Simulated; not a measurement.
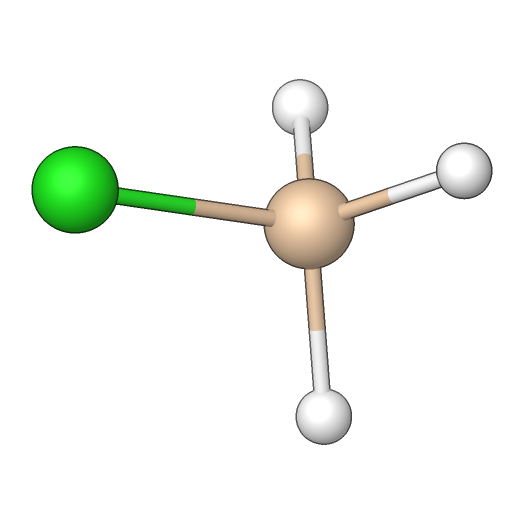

Colours: silicon light orange, chlorine green, hydrogen white.

The computed structure is the end point of a PBE0-D4/def2-TZVP optimisation.

Describe the molecule.

Formula ClH3Si. As SMILES it reads `[SiH3]Cl`. Among its groups: Si–H bond. This geometry has C3v symmetry. Coordination: 1 Si tetrahedral.

The parts below concern this one geometry. Atoms keep their numbers from picture to picture.

Dipole moment

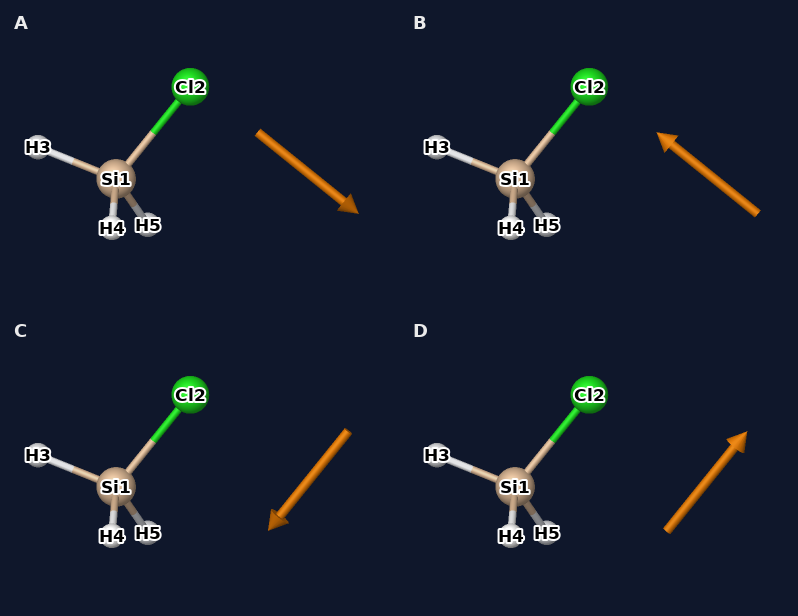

The same molecule four times, each with an arrow. Properties computed with RKS PBE0-D4/def2-TZVP.

Question: Which arrow points along the dipole moment, from the negative to the positive end?

Answer: C. The dipole moment is 1.26 D; it points from the side of Cl2 to the side of H3, H4, H5 (the outermost atoms at the two ends).

Charges

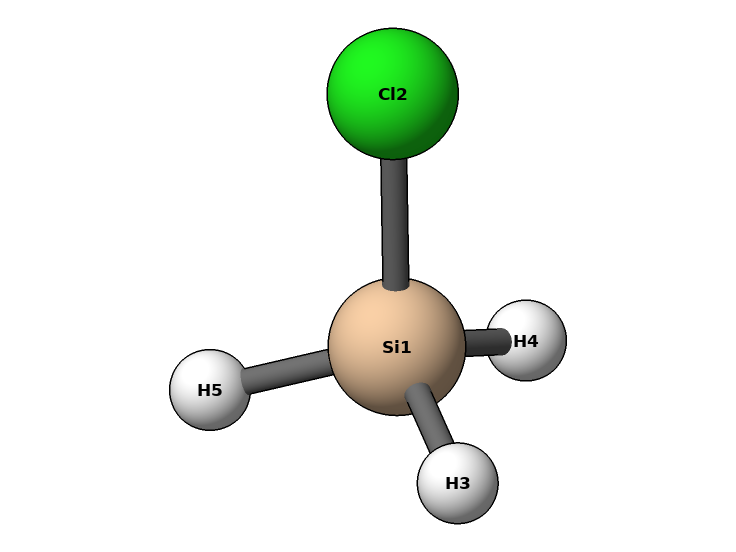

The questions are on Mulliken charges. Method: RKS r2SCAN-D4/def2-TZVPP.

List the Mulliken charges.

```csv
atom,value (e)
Si1,0.45
Cl2,−0.26
H3,−0.06
H4,−0.06
H5,−0.06
```

Vibrations

Harmonic vibrations computed with RKS PBE0-D4/def2-TZVP at a stationary point of the same level.

Question: List the wavenumbers.

Answer: 9 modes: 552, 656, 656, 944, 947, 947, 2247, 2260, 2260 cm⁻¹.

Mulliken values depend strongly on the basis set and can even reverse the polarity of a bond.

Wall-clock times with 5 atoms in the input: r2SCAN-D4/def2-TZVPP single point, 2.9 s; PBE0-D4/def2-TZVP relaxation, 5.5 s; PBE0-D4/def2-TZVP vibrational analysis, 13 s. They ran on 2 threads (processor not recorded). Each time covers all that its run computed. The program was a development build.
